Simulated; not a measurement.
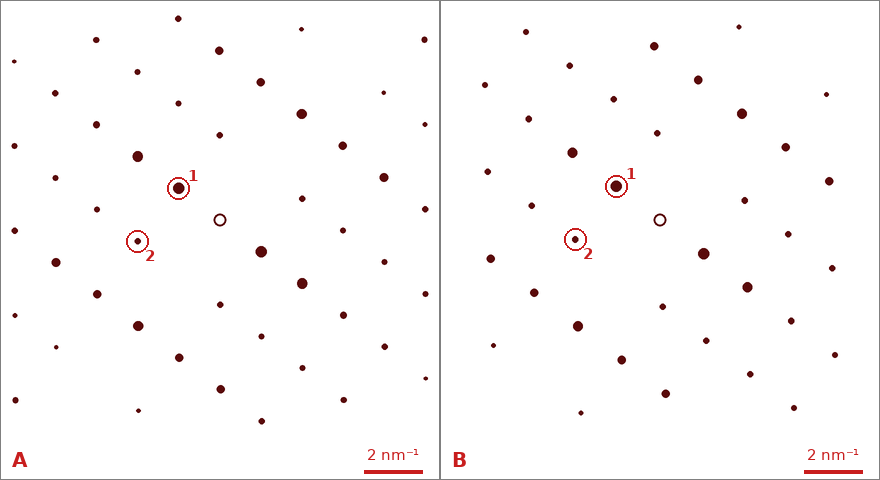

Kinematic electron diffraction patterns (120 kV, B = 0.5 Å², same scale) along [001] of the run's own cell, for the start and the end of one relaxation of NaRu with DFT PBE, scalar-relativistic, plane waves, PAW. k mesh 12×8×8. The start is a generated model structure, and the relaxation ends in the nearest stationary point of its symmetry, not necessarily the ground state. Spot 1 is 0 -1 0 and spot 2 is 1 -1 0 in both.

Start structure:

```
CELL_PARAMETERS angstrom
4.31884 0.00000 0.00000
0.00000 3.55430 4.46558
0.00000 -3.55430 4.46558
ATOMIC_POSITIONS crystal
Na 0.75000 0.54658 0.01092
Na 0.25000 0.01092 0.54658
Ru 0.25000 0.53026 0.45899
Ru 0.75000 0.45899 0.53026
```

**Which pattern belongs to the start structure, and which to the relaxed one?**

A is the start: its cell gives d(1) = 5.562 Å, d(2) = 3.411 Å and an angle of 52.2°. B is the relaxed structure, with d(1) = 5.233 Å (-5.9 %), d(2) = 3.326 Å (-2.5 %) and 50.5°.

**Summarise the relaxation behind the change.**

The volume changed by -5.1 % to 32.53 Å³ an atom; with the mean shift removed, the atoms moved by up to 0.07 Å relative to the cell (Ru most); the space group stayed Ama2 (No. 40); the free energy fell by 6.4 meV an atom. Relaxed cell: a = 4.307 Å, b = 5.773 Å, c = 5.773 Å, α = 65.02°, β = 90.00°, γ = 90.00°.

The PBE cell relaxation behind this (4 atoms in its input) took 11 min of wall time on one thread of Intel Xeon Platinum 8488C (Sapphire Rapids), with a peak memory of 0.74 GiB. Launch command: `dft run input.yaml --threads 1 --pin off --max-ram 2560MiB --backend cpu --events-out ev --progress --plain --runs-dir out`. The host was shared, so the time is rough. The program was a development build.
